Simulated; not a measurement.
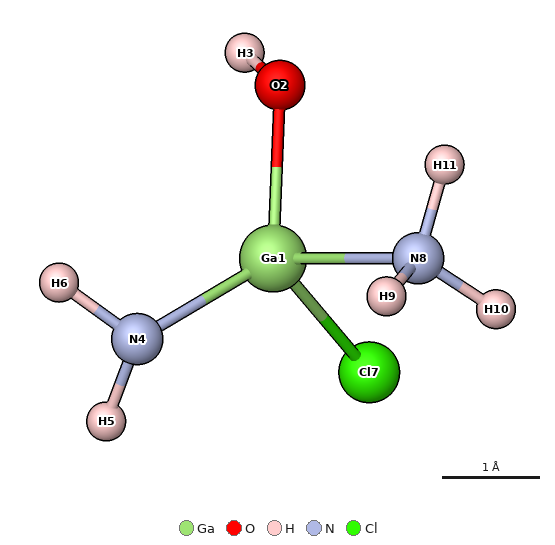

The starting structure (ball-and-stick view, seen at a tilt; atoms are numbered from 1 in the order of the input). Sticks mark near contacts. Bond lengths as drawn: Cl–Ga 2.20 Å, Ga–N 1.85 to 2.08 Å, Ga–O 1.81 Å, H–N 1.02 Å and H–O 0.96 Å.

Nudged elastic band of GaN$_{2}$H$_{6}$ClO

GaN$_{2}$H$_{6}$ClO, computed with RKS PBE0/def2-SVP.

It belongs to a series of runs on one base structure; here: band between the two ends. Figures and captions count atoms from 1; the log counts them from 0 in places.

### The input
```yaml
crystal:
  periodic: [false, false, false]
  atoms:
    - { symbol: Ga, position_ang: [0.074904, 0.257019, 0.243502] }
    - { symbol: O, position_ang: [-0.134569, -0.297255, 1.953479] }
    - { symbol: H, position_ang: [-0.461753, -1.196387, 2.044636] }
    - { symbol: "N", position_ang: [1.693032, 0.095743, -0.637383] }
    - { symbol: H, position_ang: [1.625117, -0.194109, -1.60958] }
    - { symbol: H, position_ang: [2.376719, -0.503171, -0.181592] }
    - { symbol: Cl, position_ang: [-1.711109, 0.202095, -1.038674] }
    - { symbol: "N", position_ang: [0.01811, 2.254963, 0.80569] }
    - { symbol: H, position_ang: [0.88069, 2.733855, 0.547558] }
    - { symbol: H, position_ang: [-0.773667, 2.730251, 0.372542] }
    - { symbol: H, position_ang: [-0.096173, 2.275597, 1.820222] }
basis:
  gaussian: { orbitals: def2-SVP }
hamiltonian:
  xc: pbe0
neb:
  order_check: false
  images: 5
  f_tol: 0.05
  max_iterations: 60
  final_atoms:
    - { symbol: Ga, position_ang: [0.19308063, 0.65048624, -0.10826176] }
    - { symbol: O, position_ang: [-0.06117219, -0.05100606, 1.91254469] }
    - { symbol: H, position_ang: [-0.94920589, -0.42769773, 1.98370229] }
    - { symbol: "N", position_ang: [1.6957598, 0.00822043, -0.91465486] }
    - { symbol: H, position_ang: [1.67005314, -0.94458122, -1.26243628] }
    - { symbol: H, position_ang: [2.59743618, 0.18987154, -0.48659762] }
    - { symbol: Cl, position_ang: [-1.73108789, -0.08130618, -0.83194603] }
    - { symbol: "N", position_ang: [0.07388188, 2.31177683, 0.7600164] }
    - { symbol: H, position_ang: [0.88810128, 2.91919974, 0.6949984] }
    - { symbol: H, position_ang: [-0.73365532, 2.86434981, 0.47769809] }
    - { symbol: H, position_ang: [-0.15189061, 0.91928761, 2.09533669] }
  initial_path:
    images:
      - { positions_ang: [[0.074904, 0.257019, 0.243502], [-0.134569, -0.297255, 1.953479], [-0.461753, -1.196387, 2.044636], [1.693032, 0.095743, -0.637383], [1.625117, -0.194109, -1.60958], [2.376719, -0.503171, -0.181592], [-1.711109, 0.202095, -1.038674], [0.01811, 2.254963, 0.80569], [0.88069, 2.733855, 0.547558], [-0.773667, 2.730251, 0.372542], [-0.096173, 2.275597, 1.820222]] }
      - { positions_ang: [[0.05061314, 0.17119278, 0.16208606], [-0.10014965, -0.19436269, 2.01530647], [-0.62365842, -0.88533512, 2.18420949], [1.69143436, 0.05890831, -0.73809627], [1.80131406, -0.44158219, -1.4660485], [2.30074689, -0.03572995, -0.52628098], [-1.78075741, 0.13596392, -1.07607381], [0.04622488, 2.20889107, 0.76791286], [0.74788119, 2.60305633, 0.91709215], [-0.59227959, 2.78630279, 0.26768127], [-0.05006846, 1.95129575, 1.81261126]] }
      - { positions_ang: [[0.02632229, 0.08536657, 0.08067011], [-0.0657303, -0.09147037, 2.07713395], [-0.78556384, -0.57428324, 2.32378297], [1.68983671, 0.02207362, -0.83880954], [1.97751112, -0.68905538, -1.32251701], [2.22477478, 0.43171109, -0.87096995], [-1.85040581, 0.06983283, -1.11347362], [0.07433977, 2.16281914, 0.73013573], [0.61507239, 2.47225766, 1.28662629], [-0.41089219, 2.84235458, 0.16282054], [-0.00396392, 1.62699451, 1.80500052]] }
      - { positions_ang: [[0.00203143, -0.00045965, -0.00074583], [-0.03131095, 0.01142194, 2.13896142], [-0.94746926, -0.26323136, 2.46335646], [1.68823907, -0.01476107, -0.93952281], [2.15370819, -0.93652858, -1.17898551], [2.14880266, 0.89915214, -1.21565893], [-1.92005422, 0.00370175, -1.15087343], [0.10245465, 2.11674721, 0.69235859], [0.48226358, 2.34145899, 1.65616044], [-0.22950478, 2.89840638, 0.05795981], [0.04214062, 1.30269326, 1.79738978]] }
      - { positions_ang: [[0.06571449, 0.21652231, -0.03658447], [-0.0412647, -0.00938739, 2.06348917], [-0.94804813, -0.31805349, 2.30347173], [1.69074598, -0.00710057, -0.93123349], [1.99248984, -0.93921279, -1.20680244], [2.29834717, 0.66272527, -0.97263849], [-1.85706544, -0.02463423, -1.0445643], [0.0929304, 2.18175708, 0.7149112], [0.61754282, 2.53403924, 1.3357731], [-0.39755496, 2.88705419, 0.19787257], [-0.02253645, 1.17489138, 1.89670542]] }
      - { positions_ang: [[0.12939756, 0.43350428, -0.07242312], [-0.05121845, -0.03019673, 1.98801693], [-0.94862701, -0.37287561, 2.14358701], [1.69325289, 0.00055993, -0.92294418], [1.83127149, -0.94189701, -1.23461936], [2.44789167, 0.42629841, -0.72961805], [-1.79407667, -0.0529702, -0.93825516], [0.08340614, 2.24676695, 0.7374638], [0.75282205, 2.72661949, 1.01538575], [-0.56560514, 2.875702, 0.33778533], [-0.08721353, 1.04708949, 1.99602105]] }
      - { positions_ang: [[0.19308063, 0.65048624, -0.10826176], [-0.06117219, -0.05100606, 1.91254469], [-0.94920589, -0.42769773, 1.98370229], [1.6957598, 0.00822043, -0.91465486], [1.67005314, -0.94458122, -1.26243628], [2.59743618, 0.18987154, -0.48659762], [-1.73108789, -0.08130618, -0.83194603], [0.07388188, 2.31177683, 0.7600164], [0.88810128, 2.91919974, 0.6949984], [-0.73365532, 2.86434981, 0.47769809], [-0.15189061, 0.91928761, 2.09533669]] }
```

Hardware: 4 threads of AMD EPYC (Zen 5), 24 GiB of memory available, shared host.

Launch command:
```bash
dft run input.yaml --threads 4 --pin off --max-ram 5120MiB --backend cpu --events-out ev --progress --plain --runs-dir out
```

### Output
```
Engine: dft, x86_64-unknown-linux-gnu
Functional definition: PBE0
  parameter a = 0.25
  parameter kappa = 0.804
  parameter beta = 0.06672455060314922
  exchange = (1 - a)*pbe_x(kappa = kappa, mu = beta*pi^2/3) + a*exact_x
  correlation = pbe_c(beta = beta)
1285 factors; integrals over basis functions are off by at most 5.3e-4 eV
mean field evaluation 1: about -69985.7262 eV, gradient 8.3e1 eV
mean field evaluation 2: about -69968.0379 eV, gradient 1.2e2 eV
mean field evaluation 4: about -69998.2610 eV, gradient 5.6e0 eV
mean field evaluation 8: about -69998.3403 eV, gradient 3.6e-1 eV
mean field evaluation 16: about -69998.3406 eV, gradient 1.3e-5 eV
mean field -69998.34056718 eV, -2572.3915692646 hartree, gradient 1.3e-5 eV, S^2 0.000000; 0 other end points of the search recorded, 0 dependent functions left out
the calculation of the forces begins
reference -69998.34059733 eV, -2572.3915703727 hartree; 38, 38 occupied and 84, 84 virtual orbitals, 1285 factors
1288 factors; integrals over basis functions are off by at most 1.1e-3 eV
mean field evaluation 32: about -69997.6730 eV, gradient 7.3e-6 eV
mean field -69997.67296413 eV, -2572.3670353050 hartree, gradient 7.6e-6 eV, S^2 0.000000; 0 other end points of the search recorded, 0 dependent functions left out
[... from here on the field's lines of each further geometry are left out, up to the last ...]
NEB iter   1: max|band force component| = 5.780e1 eV/Å  barrier→ = 10.6195 eV  barrier← = 9.9519 eV  Δτ_max = 0.1959 Å  (193 SCF iters)
NEB iter   2: max|band force component| = 7.015e0 eV/Å  barrier→ = 2.9911 eV  barrier← = 2.3235 eV  Δτ_max = 0.2000 Å  (158 SCF iters)
NEB iter   3: max|band force component| = 3.587e0 eV/Å  barrier→ = 1.8102 eV  barrier← = 1.1426 eV  Δτ_max = 0.1956 Å  (149 SCF iters)
NEB iter   4: max|band force component| = 1.810e0 eV/Å  barrier→ = 1.1635 eV  barrier← = 0.4959 eV  Δτ_max = 0.1942 Å  (146 SCF iters)
NEB iter   5: max|band force component| = 1.383e0 eV/Å  barrier→ = 0.9749 eV  barrier← = 0.3073 eV  Δτ_max = 0.1971 Å  (145 SCF iters)
NEB iter   6: max|band force component| = 6.685e-1 eV/Å  barrier→ = 0.8937 eV  barrier← = 0.2261 eV  Δτ_max = 0.1989 Å  (146 SCF iters)
NEB iter   7: max|band force component| = 3.784e-1 eV/Å  barrier→ = 0.8672 eV  barrier← = 0.1996 eV  CI = image 4  Δτ_max = 0.1977 Å  (144 SCF iters)
NEB iter   8: max|band force component| = 4.033e-1 eV/Å  barrier→ = 0.8618 eV  barrier← = 0.1942 eV  CI = image 4  Δτ_max = 0.0998 Å  (145 SCF iters)
NEB iter   9: max|band force component| = 1.437e-1 eV/Å  barrier→ = 0.8372 eV  barrier← = 0.1696 eV  CI = image 4  Δτ_max = 0.1952 Å  (147 SCF iters)
NEB iter  10: max|band force component| = 2.571e-1 eV/Å  barrier→ = 0.8277 eV  barrier← = 0.1601 eV  CI = image 4  Δτ_max = 0.0996 Å  (145 SCF iters)
NEB iter  11: max|band force component| = 1.980e-1 eV/Å  barrier→ = 0.8251 eV  barrier← = 0.1575 eV  CI = image 4  Δτ_max = 0.0996 Å  (145 SCF iters)
NEB iter  12: max|band force component| = 1.078e-1 eV/Å  barrier→ = 0.8234 eV  barrier← = 0.1558 eV  CI = image 4  Δτ_max = 0.0993 Å  (146 SCF iters)
NEB iter  13: max|band force component| = 1.203e-1 eV/Å  barrier→ = 0.8220 eV  barrier← = 0.1544 eV  CI = image 4  Δτ_max = 0.0501 Å  (145 SCF iters)
NEB iter  14: max|band force component| = 5.441e-2 eV/Å  barrier→ = 0.8209 eV  barrier← = 0.1533 eV  CI = image 4  Δτ_max = 0.0902 Å  (142 SCF iters)
NEB iter  15: max|band force component| = 5.995e-2 eV/Å  barrier→ = 0.8193 eV  barrier← = 0.1517 eV  CI = image 4  Δτ_max = 0.0450 Å  (146 SCF iters)
NEB iter  16: max|band force component| = 2.416e-2 eV/Å  barrier→ = 0.8184 eV  barrier← = 0.1508 eV  CI = image 4  Δτ_max = 0.0901 Å  (148 SCF iters)
NEB iter  17: max|band force component| = 2.301e-1 eV/Å  barrier→ = 0.8167 eV  barrier← = 0.1491 eV  CI = image 4  Δτ_max = 0.0902 Å  (29 SCF iters)
NEB iter  18: max|band force component| = 4.891e-2 eV/Å  barrier→ = 0.8151 eV  barrier← = 0.1475 eV  CI = image 4  Δτ_max = 0.1188 Å  (146 SCF iters)
NEB iter  19: max|band force component| = 3.133e-1 eV/Å  barrier→ = 0.8133 eV  barrier← = 0.1457 eV  CI = image 4  Δτ_max = 0.1793 Å  (29 SCF iters)
NEB iter  20: max|band force component| = 1.413e-1 eV/Å  barrier→ = 0.8121 eV  barrier← = 0.1445 eV  CI = image 4  Δτ_max = 0.1926 Å  (146 SCF iters)
NEB iter  21: max|band force component| = 1.690e-1 eV/Å  barrier→ = 0.8111 eV  barrier← = 0.1435 eV  CI = image 4  Δτ_max = 0.0770 Å  (145 SCF iters)
NEB iter  22: max|band force component| = 1.024e-1 eV/Å  barrier→ = 0.8098 eV  barrier← = 0.1422 eV  CI = image 4  Δτ_max = 0.0684 Å  (148 SCF iters)
NEB iter  23: max|band force component| = 5.909e-2 eV/Å  barrier→ = 0.8090 eV  barrier← = 0.1414 eV  CI = image 4  Δτ_max = 0.0676 Å  (147 SCF iters)
NEB iter  24: max|band force component| = 5.283e-2 eV/Å  barrier→ = 0.8083 eV  barrier← = 0.1407 eV  CI = image 4  Δτ_max = 0.0699 Å  (148 SCF iters)
NEB iter  25: max|band force component| = 4.747e-2 eV/Å  barrier→ = 0.8073 eV  barrier← = 0.1397 eV  CI = image 4  Δτ_max = 0.0852 Å  (147 SCF iters)
NEB iter  26: max|band force component| = 2.180e-1 eV/Å  barrier→ = 0.8061 eV  barrier← = 0.1385 eV  CI = image 4  Δτ_max = 0.0998 Å  (29 SCF iters)
NEB iter  27: max|band force component| = 7.822e-2 eV/Å  barrier→ = 0.8050 eV  barrier← = 0.1374 eV  CI = image 4  Δτ_max = 0.1298 Å  (146 SCF iters)
NEB iter  28: max|band force component| = 1.096e-1 eV/Å  barrier→ = 0.8053 eV  barrier← = 0.1377 eV  CI = image 4  Δτ_max = 0.0815 Å  (147 SCF iters)
NEB iter  29: max|band force component| = 6.747e-2 eV/Å  barrier→ = 0.8064 eV  barrier← = 0.1388 eV  CI = image 4  Δτ_max = 0.0651 Å  (136 SCF iters)
the calculation of the forces begins
reference -69997.64344595 eV, -2572.3659505319 hartree; 38, 38 occupied and 84, 84 virtual orbitals, 1288 factors
1286 factors; integrals over basis functions are off by at most 1.5e-3 eV
mean field evaluation 1120: about -69997.5350 eV, gradient 9.1e-6 eV
mean field -69997.53497917 eV, -2572.3619644512 hartree, gradient 9.1e-6 eV, S^2 0.000000; 1 other end points of the search recorded, 0 dependent functions left out
the calculation of the forces begins
reference -69997.53500918 eV, -2572.3619655541 hartree; 38, 38 occupied and 84, 84 virtual orbitals, 1286 factors
NEB iter  30: max|band force component| = 2.911e-2 eV/Å  barrier→ = 0.8056 eV  barrier← = 0.1380 eV  CI = image 4  Δτ_max = 0.0000 Å  (279 SCF iters)
```

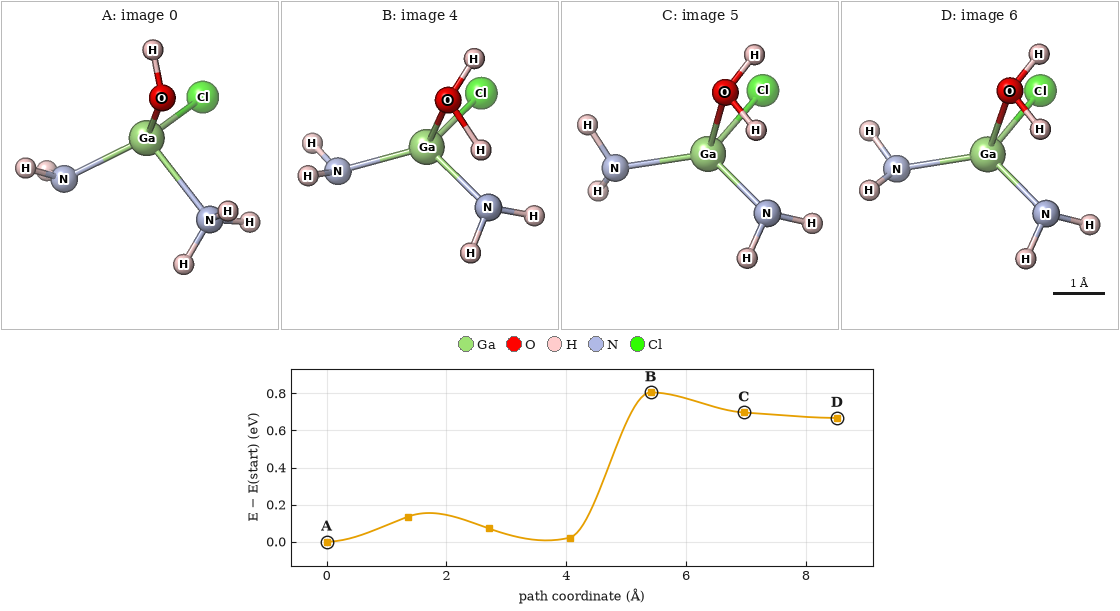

Images of the last band (counted from 0; ball-and-stick, seen at a tilt) above the energy along the path; the line is a cubic interpolation that uses the forces. The highest image is number 4, 0.806 eV above the start and 0.138 eV above the end (the climbing image); the end lies 0.668 eV above the start. A further maximum stands at image 1, 0.134 eV from the start, so the path isn't one elementary step. The path is 8.52 Å long. The band converged in 30 iterations.

```
Total energy: -69997.53500918 eV, -2572.3619655541 hartree
Atom 0 at     0.178668     0.579805    -0.120339 Å, force     0.014178    -0.006450     0.000919 eV/Å
Atom 1 at    -0.142765    -0.097331     1.742347 Å, force    -0.011062     0.023506    -0.005998 eV/Å
Atom 2 at    -0.989687    -0.521279     1.924053 Å, force    -0.004027    -0.001439     0.000388 eV/Å
Atom 3 at     1.753169     0.092754    -0.912542 Å, force    -0.007907     0.000934    -0.005520 eV/Å
Atom 4 at     2.506892    -0.191078    -0.293694 Å, force     0.004182    -0.002051     0.007517 eV/Å
Atom 5 at     1.675144    -0.587585    -1.662431 Å, force     0.001956    -0.001003    -0.005844 eV/Å
Atom 6 at    -1.680915     0.346227    -1.223664 Å, force     0.003891     0.002093     0.007540 eV/Å
Atom 7 at     0.092288     2.158230     1.030128 Å, force    -0.029097    -0.006190     0.007990 eV/Å
Atom 8 at     0.934843     2.711539     1.175037 Å, force    -0.000486    -0.005937    -0.000827 eV/Å
Atom 9 at    -0.678092     2.795970     0.837601 Å, force     0.002711     0.003120     0.000966 eV/Å
Atom 10 at    -0.158244     1.071348     1.823904 Å, force     0.025662    -0.006583    -0.007131 eV/Å
Dipole moment:     0.168243     0.159074     0.481854 e Å
this run last wrote the band of iteration 30 to [file]; this run last wrote the band within `neb.f_tol` of iteration 25 to [file]
```

### The last band as extended XYZ (Å, eV, eV/Å)
```
11
Properties=species:S:1:pos:R:3:forces:R:3 image=0 energy=-69998.34057
Ga    0.0749    0.2570    0.2435    0.0084   0.0095  -0.0198
O    -0.1346   -0.2973    1.9535    0.0010  -0.0019   0.0069
H    -0.4618   -1.1964    2.0446   -0.0009  -0.0051   0.0027
N     1.6930    0.0957   -0.6374   -0.0130  -0.0031   0.0004
H     1.6251   -0.1941   -1.6096   -0.0021   0.0043   0.0014
H     2.3767   -0.5032   -0.1816    0.0002   0.0001   0.0082
Cl   -1.7111    0.2021   -1.0387    0.0030   0.0001   0.0031
N     0.0181    2.2550    0.8057   -0.0004  -0.0050  -0.0037
H     0.8807    2.7339    0.5476    0.0007   0.0046   0.0006
H    -0.7737    2.7303    0.3725    0.0019  -0.0033  -0.0001
H    -0.0962    2.2756    1.8202    0.0013  -0.0002   0.0004
11
Properties=species:S:1:pos:R:3:forces:R:3 image=1 energy=-69998.20608
Ga    0.0764    0.2111    0.1891   -0.0032   0.0030   0.0005
O    -0.0983   -0.4828    1.8552    0.0035   0.0137   0.0030
H    -0.8782   -1.0387    1.9473    0.0267  -0.0045   0.0093
N     1.6070    0.1078   -0.8448   -0.0131   0.0051  -0.0223
H     1.7904   -0.8181   -1.2252   -0.0325   0.0359  -0.0648
H     2.4602    0.4005   -0.3756    0.0419  -0.0555   0.0993
Cl   -1.8244    0.2131   -0.9107   -0.0031  -0.0092   0.0005
N     0.1104    2.1977    0.8272   -0.0024   0.0018  -0.0033
H     0.9228    2.7446    0.5439   -0.0066   0.0037  -0.0102
H    -0.7293    2.6532    0.4673   -0.0062  -0.0014  -0.0069
H     0.0546    2.1703    1.8467   -0.0051   0.0074  -0.0051
11
Properties=species:S:1:pos:R:3:forces:R:3 image=2 energy=-69998.26892
Ga    0.1038    0.2110    0.2290    0.0022   0.0015   0.0046
O    -0.1743   -0.5361    1.8490   -0.0098  -0.0067  -0.0017
H    -0.9765   -1.0636    1.8962   -0.0107  -0.0040  -0.0045
N     1.7935    0.0460   -0.4981    0.0238  -0.0072   0.0448
H     2.0727   -0.9138   -0.6867    0.0351  -0.0125   0.0670
H     1.9702    0.5714   -1.3486   -0.0629   0.0223  -0.1277
Cl   -1.7215    0.3060   -1.0112    0.0128   0.0120  -0.0107
N     0.1153    2.1955    0.8697    0.0021  -0.0026   0.0065
H     0.9720    2.6996    0.6425    0.0052  -0.0051   0.0120
H    -0.6880    2.6991    0.4927    0.0049   0.0059   0.0044
H     0.0240    2.1437    1.8858   -0.0026  -0.0035   0.0052
11
Properties=species:S:1:pos:R:3:forces:R:3 image=3 energy=-69998.31858
Ga    0.0801    0.3175    0.1147   -0.0112  -0.0208   0.0216
O    -0.2371   -0.3439    1.7784   -0.0077  -0.0215   0.0003
H    -0.7574   -1.1506    1.8085    0.0169  -0.0524  -0.0114
N     1.7022    0.1043   -0.7381   -0.0045   0.0063   0.0164
H     2.3851   -0.4585   -0.2377   -0.0100  -0.0276   0.0026
H     1.6459   -0.2441   -1.6914    0.0018   0.0326  -0.0027
Cl   -1.6729    0.4704   -1.1956    0.0029   0.0116   0.0000
N     0.1024    2.2054    0.9795   -0.0020   0.0004  -0.0012
H     0.9863    2.7087    0.9191    0.0052  -0.0020  -0.0192
H    -0.6505    2.7982    0.6317    0.0029  -0.0006  -0.0165
H    -0.0928    1.9511    1.9513    0.0058   0.0739   0.0100
11
Properties=species:S:1:pos:R:3:forces:R:3 image=4 energy=-69997.53498
Ga    0.1787    0.5798   -0.1203    0.0142  -0.0065   0.0009
O    -0.1428   -0.0973    1.7423   -0.0111   0.0235  -0.0060
H    -0.9897   -0.5213    1.9241   -0.0040  -0.0014   0.0004
N     1.7532    0.0928   -0.9125   -0.0079   0.0009  -0.0055
H     2.5069   -0.1911   -0.2937    0.0042  -0.0021   0.0075
H     1.6751   -0.5876   -1.6624    0.0020  -0.0010  -0.0058
Cl   -1.6809    0.3462   -1.2237    0.0039   0.0021   0.0075
N     0.0923    2.1582    1.0301   -0.0291  -0.0062   0.0080
H     0.9348    2.7115    1.1750   -0.0005  -0.0059  -0.0008
H    -0.6781    2.7960    0.8376    0.0027   0.0031   0.0010
H    -0.1582    1.0713    1.8239    0.0257  -0.0066  -0.0071
11
Properties=species:S:1:pos:R:3:forces:R:3 image=5 energy=-69997.64341
Ga    0.2346    0.6911   -0.0845    0.0032  -0.0005   0.0012
O    -0.1033   -0.1297    1.8265    0.0015  -0.0060   0.0035
H    -0.9997   -0.4927    1.8610   -0.0015   0.0012  -0.0020
N     1.8642    0.0209   -0.6164   -0.0016   0.0019   0.0086
H     1.9594   -0.9833   -0.4829   -0.0118  -0.0193  -0.0064
H     2.1026    0.2143   -1.5863    0.0109   0.0198  -0.0017
Cl   -1.6810    0.1023   -0.9862    0.0005  -0.0041   0.0059
N     0.0799    2.3129    0.8383   -0.0044   0.0039  -0.0048
H     0.9171    2.8886    0.8880    0.0016   0.0031  -0.0058
H    -0.7014    2.9087    0.5754    0.0009   0.0044  -0.0046
H    -0.1811    0.8254    2.0875    0.0007  -0.0043   0.0063
11
Properties=species:S:1:pos:R:3:forces:R:3 image=6 energy=-69997.67296
Ga    0.1931    0.6505   -0.1083    0.0237   0.0090   0.0208
O    -0.0612   -0.0510    1.9125    0.0011   0.0028   0.0022
H    -0.9492   -0.4277    1.9837    0.0005   0.0061   0.0045
N     1.6958    0.0082   -0.9147   -0.0015  -0.0023  -0.0090
H     1.6701   -0.9446   -1.2624    0.0000   0.0012   0.0012
H     2.5974    0.1899   -0.4866    0.0004   0.0007   0.0019
Cl   -1.7311   -0.0813   -0.8319   -0.0180  -0.0065  -0.0101
N     0.0739    2.3118    0.7600   -0.0039  -0.0019  -0.0050
H     0.8881    2.9192    0.6950    0.0001  -0.0007   0.0000
H    -0.7337    2.8643    0.4777    0.0008   0.0009   0.0038
H    -0.1519    0.9193    2.0953   -0.0032  -0.0093  -0.0103
```

### Results in brief

- outcome: converged
- highest image above the start: 0.806 eV
- highest image above the end: 0.138 eV
- wall time: 2.1 min (CPU time 7.5 min)
- peak memory: 0.36 GiB

### Remarks

Whether the highest image is a saddle point, and of what order, was not checked.
